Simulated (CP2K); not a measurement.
**PBE/TZV2P-MOLOPT-PBE-GTH (core potential) run of H3O+ (oxonium)**

Aim: the vertical singlet–triplet gap of H3O+ (oxonium) at PBE/TZV2P-MOLOPT-PBE-GTH (core potential), from 2 runs. 

Program for the calculation: CP2K 2026.2.

## (1) The system as given

The species is H3O+ (4 atoms), meant as a singlet with charge +1. As SMILES, `[OH3+]`. The coordinates come from a PBE0-D4/def2-TZVP relaxation.

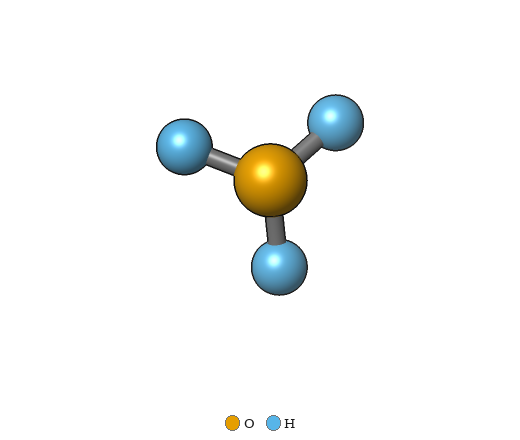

The structure, seen from a chosen angle (oxygen amber, hydrogen blue).

## (2) A single-point energy at PBE/TZV2P-MOLOPT-PBE-GTH (core potential)

File molecule.inp:

```
&GLOBAL
   PROJECT molecule
   RUN_TYPE ENERGY
   PRINT_LEVEL MEDIUM
&END GLOBAL

&FORCE_EVAL
   METHOD Quickstep
   &DFT
      BASIS_SET_FILE_NAME BASIS_MOLOPT_UZH
      POTENTIAL_FILE_NAME POTENTIAL_UZH
      CHARGE 1
      MULTIPLICITY 1
      &QS
         METHOD GPW
         EPS_DEFAULT 1.0E-10
      &END QS
      &MGRID
         CUTOFF 400
         REL_CUTOFF 50
         NGRIDS 4
      &END MGRID
      &POISSON
         PERIODIC NONE
         POISSON_SOLVER MULTIPOLE
      &END POISSON
      &SCF
         SCF_GUESS ATOMIC
         EPS_SCF 1.0E-06
         MAX_SCF 30
         &OT ON
            MINIMIZER DIIS
            PRECONDITIONER FULL_SINGLE_INVERSE
         &END OT
         &OUTER_SCF
            EPS_SCF 1.0E-06
            MAX_SCF 5
         &END OUTER_SCF
      &END SCF
      &XC
         &XC_FUNCTIONAL PBE
         &END XC_FUNCTIONAL
      &END XC
      &PRINT
         &MOMENTS
            PERIODIC F
            REFERENCE COM
            MAX_MOMENT 1
         &END MOMENTS
         &MO_CUBES
            NLUMO 5
            NHOMO -1
            WRITE_CUBE F
         &END MO_CUBES
         &HIRSHFELD OFF
         &END HIRSHFELD
      &END PRINT
   &END DFT
   &SUBSYS
      &CELL
         ABC [angstrom] 7.6 8.4 8.6
         PERIODIC NONE
      &END CELL
      &COORD
         O      0.181970    -0.056700    -0.052760
         H      0.219060     0.918440     0.015140
         H     -0.408890    -0.368290    -0.767380
         H      0.007860    -0.493450     0.805020
      &END COORD
      &TOPOLOGY
         &CENTER_COORDINATES
         &END CENTER_COORDINATES
      &END TOPOLOGY
      &KIND O
         BASIS_SET TZV2P-MOLOPT-PBE-GTH-q6
         POTENTIAL GTH-PBE-q6
      &END KIND
      &KIND H
         BASIS_SET TZV2P-MOLOPT-PBE-GTH-q1
         POTENTIAL GTH-PBE-q1
      &END KIND
   &END SUBSYS
&END FORCE_EVAL
```

On the command line:

```bash
$ OMP_NUM_THREADS=1 cp2k.psmp -i molecule.inp > molecule.out 2>&1
```

The log of the run:

```text
CP2K| version string:                                       CP2K version 2026.2
[...]
 GLOBAL| Method name                                                        CP2K
[...]
 GLOBAL| Run type                                                         ENERGY
[...]
 DFT| Spin restricted Kohn-Sham (RKS) calculation                            RKS
 DFT| Multiplicity                                                             1
[...]
 DFT| Charge                                                                   1
[...]
 FUNCTIONAL| PBE:
 QS| Method:                                                                 GPW
[...]
 QS| Density cutoff [a.u.]:                                                200.0
[...]
 QS| Relative density cutoff [a.u.]:                                        25.0
[...]
                             - Atoms:                                          4
[...]
                             - Spherical basis functions:                     71
[...]
 Number of electrons:                                                          8
[...]
     1 OT DIIS     0.80E-01    0.7     0.18137874       -16.9275394130 -1.69E+01
[...]
    14 OT DIIS     0.80E-01    0.7     0.00000058       -17.4916721426 -1.28E-10
  *** SCF run converged in    14 steps ***
[...]
  Overlap energy of the core charge distribution:               0.00000004916037
  Self energy of the core charge distribution:                -45.76057670487606
  Core Hamiltonian energy:                                     13.21482573131302
  Hartree energy:                                              19.37701095688617
  Exchange-correlation energy:                                 -4.32293217505791
  Total energy:                                               -17.49167214257441
[...]
                     Mulliken Population Analysis
 #  Atom  Element  Kind  Atomic population                           Net charge
       1     O        1          5.743490                              0.256510
       2     H        2          0.752116                              0.247884
       3     H        2          0.752184                              0.247816
       4     H        2          0.752210                              0.247790
 # Total charge                              8.000000                  1.000000
[...]
  Dipole moment [Debye]
    X= -0.1393252E+01 Y=  0.4346043E+00 Z=  0.4033692E+00  Total=      1.5141792
[...]
 HOMO - LUMO gap [eV] :   10.543860
 ENERGY| Total FORCE_EVAL ( QS ) energy [hartree]            -17.491672142574409
[...]
```

It took 11 s on 1 thread of Arm Neoverse V1, shared host; peak memory 0.52 GiB.

## (3) The triplet at the same level

File molecule.xyz:

```xyz
4

O      0.181970    -0.056700    -0.052760
H      0.219060     0.918440     0.015140
H     -0.408890    -0.368290    -0.767380
H      0.007860    -0.493450     0.805020
```

File mol.inp:

```
&GLOBAL
  PROJECT_NAME mol
  RUN_TYPE ENERGY
  PRINT_LEVEL MEDIUM
&END GLOBAL

&FORCE_EVAL
  METHOD QS
  &DFT
    BASIS_SET_FILE_NAME BASIS_MOLOPT_UZH
    POTENTIAL_FILE_NAME POTENTIAL_UZH
    CHARGE 1
    MULTIPLICITY 3
    UKS T
    &QS
      METHOD GPW
      EPS_DEFAULT 1.0E-10
    &END QS
    &MGRID
      CUTOFF 400
      REL_CUTOFF 50
      NGRIDS 4
    &END MGRID
    &POISSON
      PERIODIC NONE
      POISSON_SOLVER MULTIPOLE
    &END POISSON
    &SCF
      SCF_GUESS ATOMIC
      EPS_SCF 1.0E-06
      MAX_SCF 50
      &OT ON
        MINIMIZER DIIS
        PRECONDITIONER FULL_ALL
      &END OT
      &OUTER_SCF
        EPS_SCF 1.0E-06
        MAX_SCF 8
      &END OUTER_SCF
    &END SCF
    &XC
      &XC_FUNCTIONAL PBE
      &END XC_FUNCTIONAL
    &END XC
    &PRINT
      &MOMENTS
        PERIODIC F
        REFERENCE COM
        MAX_MOMENT 1
      &END MOMENTS
      &MO_CUBES
        NLUMO 1
        NHOMO -1
        WRITE_CUBE F
      &END MO_CUBES
      &HIRSHFELD OFF
      &END HIRSHFELD
    &END PRINT
  &END DFT
  &SUBSYS
    &CELL
      ABC [angstrom] 7.6 8.4 8.6
      PERIODIC NONE
    &END CELL
    &TOPOLOGY
      COORD_FILE_NAME molecule.xyz
      COORD_FILE_FORMAT XYZ
      &CENTER_COORDINATES
      &END CENTER_COORDINATES
    &END TOPOLOGY
    &KIND O
      BASIS_SET TZV2P-MOLOPT-PBE-GTH-q6
      POTENTIAL GTH-PBE-q6
    &END KIND
    &KIND H
      BASIS_SET TZV2P-MOLOPT-PBE-GTH-q1
      POTENTIAL GTH-PBE-q1
    &END KIND
  &END SUBSYS
&END FORCE_EVAL
```

On the command line:

```bash
$ OMP_NUM_THREADS=1 cp2k.psmp -i mol.inp -o mol.out
```

The log of the run:

```text
CP2K| version string:                                       CP2K version 2026.2
[...]
 GLOBAL| Method name                                                        CP2K
[...]
 GLOBAL| Run type                                                         ENERGY
[...]
 DFT| Spin unrestricted (spin-polarized) Kohn-Sham calculation               UKS
 DFT| Multiplicity                                                             3
[...]
 DFT| Charge                                                                   1
[...]
 FUNCTIONAL| PBE:
 QS| Method:                                                                 GPW
[...]
 QS| Density cutoff [a.u.]:                                                200.0
[...]
 QS| Relative density cutoff [a.u.]:                                        25.0
[...]
                             - Atoms:                                          4
[...]
                             - Spherical basis functions:                     71
[...]
 Number of electrons:                                                          5
[...]
     1 OT DIIS     0.15E+00    1.1     0.07477810       -16.4385275086 -1.64E+01
[...]
    18 OT DIIS     0.15E+00    1.2     0.00000094       -17.0992154491 -3.98E-10
  *** SCF run converged in    18 steps ***
[...]
  Overlap energy of the core charge distribution:               0.00000004916037
  Self energy of the core charge distribution:                -45.76057670487606
  Core Hamiltonian energy:                                     13.18126343166906
  Hartree energy:                                              19.68710071255763
  Exchange-correlation energy:                                 -4.20700293756293
  Total energy:                                               -17.09921544905193
[...]
                     Mulliken Population Analysis
 #  Atom  Element  Kind  Atomic population (alpha,beta) Net charge  Spin moment
       1     O        1         2.699888     2.052855     1.247256     0.647033
       2     H        2         0.765717     0.315613    -0.081330     0.450105
       3     H        2         0.767942     0.315661    -0.083603     0.452281
       4     H        2         0.766452     0.315872    -0.082324     0.450581
 # Total charge and spin        5.000000     3.000000     1.000000     2.000000
[...]
  Dipole moment [Debye]
    X= -0.2090650E+00 Y=  0.6787821E-01 Z=  0.6367687E-01  Total=      0.2288457
[...]
 WARNING : did not converge in ot_eigensolver
 number of iterations          299  exceeded maximum
 current gradient / target gradient   5.1524996714034546E-005  /    1.0000000000000001E-005
[...]
 HOMO - LUMO gap [eV] :    6.315158
 ENERGY| Total FORCE_EVAL ( QS ) energy [hartree]            -17.099215449051933
[...]
```

Run time: 25 s. Hardware: 1 thread of Arm Neoverse V1, shared host; peak memory 0.65 GiB.

## (4) Results

At PBE/TZV2P-MOLOPT-PBE-GTH (core potential):

| quantity | value |
| --- | --- |
| singlet: total energy | -17.49167 Eh |
| singlet: HOMO energy | -18.62 eV |
| singlet: LUMO energy | -8.08 eV |
| singlet: HOMO–LUMO gap | 10.54 eV |
| triplet: total energy | -17.09922 Eh |
| triplet: HOMO energy (highest over α and β) | -10.34 eV |
| triplet: ⟨S²⟩ | 2.001 |
| vertical energy of the triplet above the singlet | 10.679 eV |

What this shows: At this shape the triplet lies 10.68 eV (246 kcal/mol) above the singlet.
